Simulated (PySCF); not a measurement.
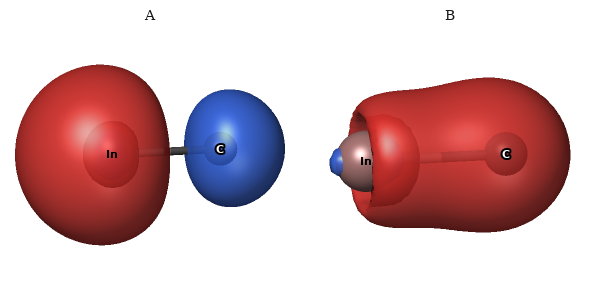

The picture shows: InC (quartet). Two frontier β-spin orbitals, each drawn at the value that holds 80 % of its norm (red and blue are the two phases), in no order; of a degenerate pair one member is drawn.

These are results of PBE0/x2c-SVPall, spin-free X2C-1e, Gaussian nucleus, at a bond length of 2.209 Å in PySCF 2.14.0, not measurements.

### Name the orbitals and rank them from lowest to highest energy.

Orbital B: σ, occupied in this spin, −12.53 eV; mainly on C (65 %).
Orbital A: σ, occupied in this spin, −7.91 eV; mainly on In (75 %).
